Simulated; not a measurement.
At: single-point calculation

- system: At (Im-3m, 1 atom in the cell)
- method: DFT PBE, scalar-relativistic, plane waves, PAW, no spin polarisation

The structure was made by a generator; it need not be a known phase. Figures and captions count atoms from 1; the log counts them from 0 in places.

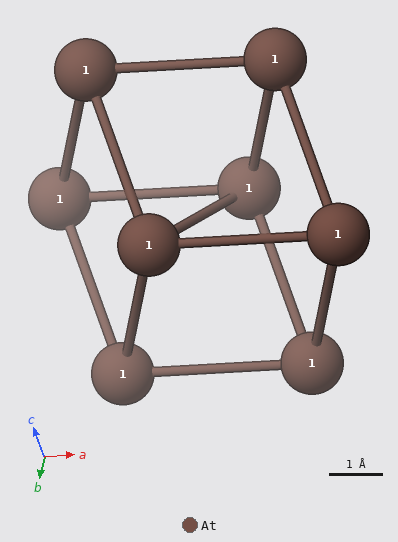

Figure 1. The structure as given in the input (ball-and-stick view of the cell of the calculation, seen at an oblique angle; atoms are numbered from 1 in the order of the input).

The input:
```yaml
crystal:
  lattice:
    - [-2.1527669248, 2.1527669248, 2.1527669248]
    - [2.1527669248, -2.1527669248, 2.1527669248]
    - [2.1527669248, 2.1527669248, -2.1527669248]
  atoms:
    - { symbol: At, position: [0.0, 0.0, 0.0] }
basis:
  ecutwfc: 600
  ecutrho_ratio: 5
kpoints:
  mp_grid: { grid: [14, 14, 14] }
  band_path:
    path:
      - [[0.0, 0.0, 0.0], [0.5, -0.5, 0.5], [0.0, 0.0, 0.5], [0.0, 0.0, 0.0], [0.25, 0.25, 0.25], [0.5, -0.5, 0.5]]
      - [[0.25, 0.25, 0.25], [0.0, 0.0, 0.5]]
    npoints: 14
hamiltonian:
  xc: pbe
scf:
  occupations: { method: gaussian, width: 0.05 }
  n_extra_bands: 8
output:
  forces: true
  stress: true
  eigenvalues: true
  populations: true
  dos: { projected: true, de: 0.02, nscf_kmesh: { grid: [21, 21, 21] } }
  bader: true
  write_density: true
  write_potential: true
  elf: true
  volumetric_format: npy
```

Run on 2 threads of AMD EPYC (Zen 3), 32 GiB of memory available, shared host.

Command:
```bash
dft run input.yaml --threads 2 --pin off --max-ram 3072MiB --backend cpu --events-out ev --progress --plain --runs-dir out
```

The program's output:
```
Warning: basis.ecutwfc = 600 eV is below the records' recommended 620 eV, and the density's cutoff is lower with it unless basis.ecutrho_ratio is high enough to keep the records' density cutoff: compare with a run at a higher cutoff
scf.n_extra_bands = 8 over 13 filled bands (N_el = 25.0): the run solves 21 bands
Engine: dft, x86_64-unknown-linux-gnu
Pseudopotentials: kind: paw
Pseudopotential: At, paw, valence charge 25, recommended cutoff 620 eV (normal), At.paw
Functional definition: PBE
  parameter kappa = 0.804
  parameter beta = 0.06672455060314922
  exchange = pbe_x(kappa = kappa, mu = beta*pi^2/3)
  correlation = pbe_c(beta = beta)
Crystal: 1 atoms, lattice volume = 39.907 Å³
Basis set: ecut = 600 eV, 1289 PW (Γ), exchange–correlation on 72×72×72 points (8 copies of the dense FFT grid, shifted against one another)
Bands: 21, of which v1, the nominal top of the filled ones, is band 13 counted from 1 (12 counted from 0)
Symmetry: 48 space group operations
Space group: Im-3m (ITA 229), of the structure as read, at distance tolerance 3.4e-5 Å
k-points: 104 of 2744
Non-local potential: At, projectors of the file, l = 0: 3, l = 1: 3, l = 2: 3, l = 3: 2
PAW form: soft (Blöchl's): semilocal exchange-correlation on the pseudo side does not see the compensation charge
PAW one-centre angular grid: At, 590 points (default); XC on 64 Gauss nodes
Initial density: superposition of atomic densities (chi_scale 0.1, normalization cell)
Initial wavefunctions: pseudopotential atomic-orbital guess
Functional: x = pbe(κ = 0.804, μ = 0.2195149727645171), c = pbe(β = 0.06672455060314922)
SCF iter   1: F=—  HF=-17754.282644 eV  |F-HF|=—  |Δ(HF+E_count)|=         —  Δρ=4.96e-3  dr2=1.22e-2  ethr=3.10e-3  ⟨swp⟩=5.2  Hψ=11266  notcnv=0  defer=6
preconditioner: auto → Kerker (q_TF=auto, 2.524 Å⁻¹)  [metal: Δε(μ)=0.005 eV  Ē_g=16.796 eV  σ=0.050 eV  W_gap=0.06  n_scr=12 (ndim 8)  ℏωp=15.6 eV  f_vac=0.000  D(μ)=3.41/eV (n_scr^D=42)]
SCF iter   2: F=—  HF=-17754.283368 eV  |F-HF|=—  |Δ(HF+E_count)|=   7.25e-4  Δρ=3.47e-3  dr2=6.20e-3  ethr=4.90e-5  ⟨swp⟩=1.7  Hψ=3233  notcnv=0  defer=131
SCF iter   3: F=—  HF=-17754.283675 eV  |F-HF|=—  |Δ(HF+E_count)|=   3.07e-4  Δρ=5.86e-4  dr2=1.86e-4  ethr=2.48e-5  ⟨swp⟩=2.0  Hψ=2820  notcnv=0  defer=131
SCF iter   4: F=—  HF=-17754.283753 eV  |F-HF|=—  |Δ(HF+E_count)|=   7.79e-5  Δρ=9.94e-5  dr2=3.93e-6  ethr=7.42e-7  ⟨swp⟩=2.5  Hψ=2571  notcnv=0  defer=131
SCF iter   5: F=—  HF=-17754.283762 eV  |F-HF|=—  |Δ(HF+E_count)|=   8.77e-6  Δρ=3.02e-5  dr2=4.22e-7  ethr=1.57e-8  ⟨swp⟩=2.0  Hψ=2505  notcnv=0  defer=131
SCF iter   6: F=-17754.283762 eV  HF=-17754.283762 eV  |F-HF|=2.54e-8  |Δ(HF+E_count)|=   5.17e-7  Δρ=9.66e-6  dr2=2.98e-8  ethr=4.00e-10  ⟨swp⟩=14.6  Hψ=16212  notcnv=0
SCF 1 converged in 6 iterations: F = -17754.283762 eV  dr2 = 2.98e-8
  greatest PAW one-centre occupation: 1.000 electrons in one spin orbital (limit 2), on the At atom at site 0 (counted from 0), in its partial waves of l = 0
NSCF: frozen V_eff on 86 k-points
NSCF: frozen V_eff on 286 k-points
SCF converged after 6 iterations
Free energy (F): -17754.283762 eV
Harris-Foulkes:  -17754.283762 eV  (|F-HF|=2.54e-8)
Internal energy: -17754.279550 eV  (E = F + TS)
E sigma→0 (E₀):  -17754.281656 eV
Entropy (-TS):   -0.004212 eV (-4.212 meV/atom)
Fermi energy:    9.376423 eV
--- Per-component energies (eV) ---
  E_band       = -1183.869738
  E_kinetic    = 873.239646
  E_local      = -7871.469728  (includes V_loc(G=0)·N_el)
  E_nonlocal   = 2007.820457
  E_hartree    = 2513.273656
  E_xc         = -258.629087
  E_vxc        = -302.670133  (∫ρ·V_xc dr)
  E_paw        = -11215.002980  (= ΣΔE_a)
  E_vpaw       = -917.347669  (= ΣTr[D̂ρ^β])
  E_aug_tail   = -0.000054  (compensation charges beyond the density's cutoff)
  E_ewald      = -3803.511460
  E_smearing   = -0.004212  (= −TS)
  E_closure    = 0.000000  (closes the sum)
  Σ components = -17754.283762   (vs F -17754.283762, Δ=0.00e0)
--- Forces (eV/Å), atoms counted from 1 ---
  atom   1  At     0.00000000    -0.00000000     0.00000000
  max |Σ_I F_I| component: 9.53e-31 eV/Å
--- Stress (GPa, compression-positive) ---
        0.000518      -0.000000       0.000000
        0.000000       0.000518      -0.000000
        0.000000       0.000000       0.000518
  P = ⅓ Tr σ = 0.0005 GPa (0.005 kbar)
--- Band table (eV; the first three rows and the last of 104) ---
  k-point 0: bands = ["-171.9077", "-102.2635", "-102.2635", "-102.2635", "-25.2787", "-25.2787", "-25.2787", "-25.2679", "-25.2679", "-6.0213", "10.2192", "10.2192", "10.2192", "14.1522", "19.1321", "19.1321", "19.1321", "20.3880", "20.3880", "20.3880", "21.0893"]
  k-point 1: bands = ["-171.9077", "-102.2635", "-102.2635", "-102.2635", "-25.2789", "-25.2783", "-25.2775", "-25.2682", "-25.2681", "-5.9793", "9.7081", "10.1092", "10.2023", "14.6350", "18.6764", "18.6919", "19.3803", "20.0444", "20.0950", "20.9758", "21.6616"]
  k-point 2: bands = ["-171.9077", "-102.2635", "-102.2635", "-102.2635", "-25.2794", "-25.2769", "-25.2742", "-25.2688", "-25.2683", "-5.8582", "8.6440", "9.8224", "10.1541", "15.4345", "18.0016", "18.0973", "19.7139", "20.0777", "20.3386", "22.0435", "22.6685"]
  k-point 103: bands = ["-171.9077", "-102.2636", "-102.2636", "-102.2636", "-25.2798", "-25.2798", "-25.2563", "-25.2563", "-25.2563", "-4.3655", "6.7178", "6.7178", "6.7178", "13.5308", "13.5308", "23.8603", "23.9350", "23.9350", "23.9350", "26.6254", "26.6254"]
--- Löwdin populations: 1 site ---
  site symbol       q [e]
     0     At     24.9644
  spilling = 0.001422 (of n_electrons = 25.000000)
--- Bader charges: 1 site ---
  site symbol  charge [e]  shift [e]
     0     At      0.0000     0.0000
  estimated error of the sums over rays = 3.9e-7 e
```

File bader_charges.tsv:
```
# site	symbol	x_ang	y_ang	z_ang	partial_charge_e	electrons	volume_ang3	relative_density_drop	shared_charge_e	partial_wave_shift_e
# quadrature_error_electrons = 3.9e-7
0	At	0.0000	0.0000	0.0000	0.00000	85.00000	39.91	-	0.00000	0.00000
```

File populations.tsv:
```
# site	symbol	l	j	q
# orbitals = lowdin
# n_electrons = 25.000000
# spilling = 0.001422
0	At	0_5S	-	1.999955
0	At	0_6S	-	1.998536
0	At	1_5P	-	5.999849
0	At	1_6P	-	4.966146
0	At	2_5D	-	9.999962
```

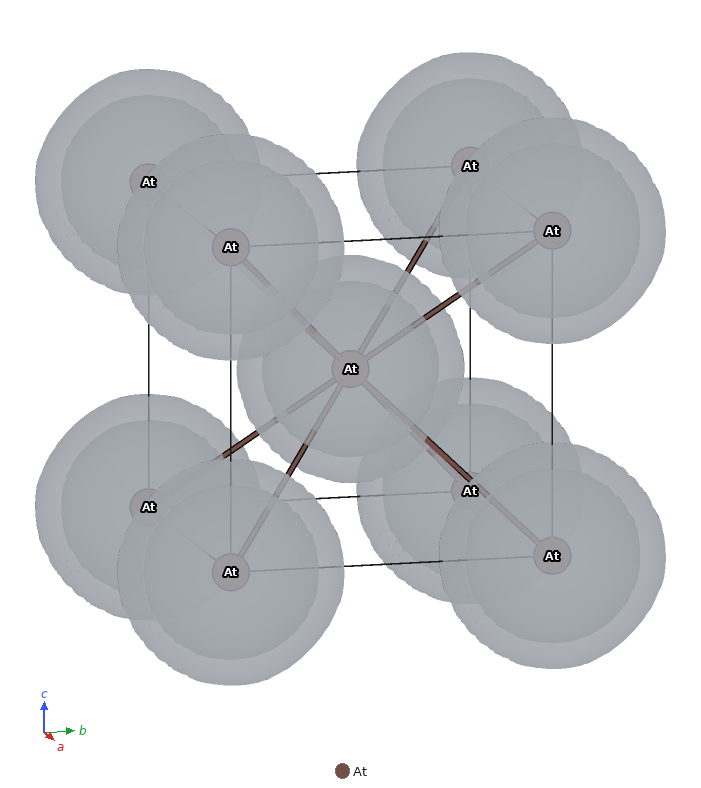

Figure 2. Isosurface of the electron localisation function at 0.55 (grey), seen slightly off an axis. Core shells and regions of very low density are left out. Sticks mark near contacts. The outline is the cell set on symmetry axes. Values along some short contacts: At–At (3.73 Å): the ELF peaks at about 0.60 in the valence shell of At, 1.3 Å from its nucleus, and drops to about 0.20 between the two atoms. In a PAW calculation such maps are meaningful between the atoms, not at the nuclei.

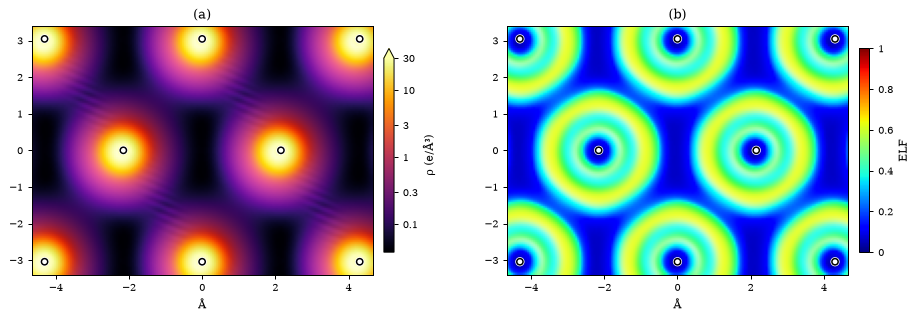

Figure 3. (a) valence charge density (pseudo); (b) ELF on the (101̄) plane of the conventional cell. Circles mark the nuclei in the plane (At). The section cuts through At sites. At–At (3.73 Å): ρ is about 0.11 e/Å³ halfway; the ELF peaks at about 0.60 in the valence shell of At, 1.3 Å from its nucleus, and drops to about 0.20 between the two atoms. Away from the nuclei the density in this plane falls to 0.04 e/Å³ at its lowest.

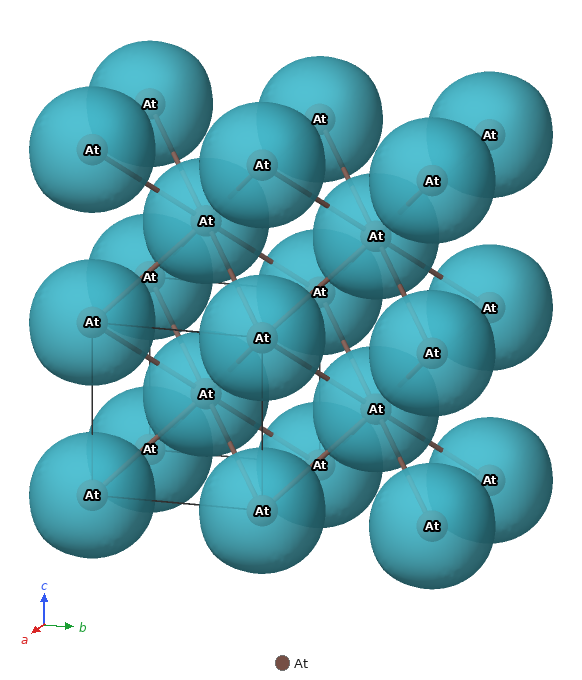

Figure 4. Isosurface of the valence electron density at 0.15 e/Å³ (cyan), seen slightly off an axis. Sticks mark near contacts. The outline is the cell set on symmetry axes. At this value the density breaks into separate islands; it holds about 95 % of the electrons treated as valence. It is pinched off along the At–At (3.73 Å) contacts. On the grid the lowest density along these lines, outside the cores, is 0.11 e/Å³ (At–At, 3.73 Å).

Results in brief:

| quantity | value |
| --- | --- |
| outcome | converged |
| space group (tolerance 0.01 Å) | Im-3m (229) |
| electrons treated | 25 |
| free energy | −17754.2838 eV |
| Fermi energy | 9.376 eV |
| gap on the k-point mesh | none (metallic) |
| pressure | 0.00 GPa |
| largest force (length of the vector) | under 0.001 eV/Å |
| wall time | 9.8 s (CPU time 19 s) |
| peak memory | 0.54 GiB |

Notes:

The program warns: the cutoff is below the recommended one. Spin–orbit coupling is left out, which matters for At.
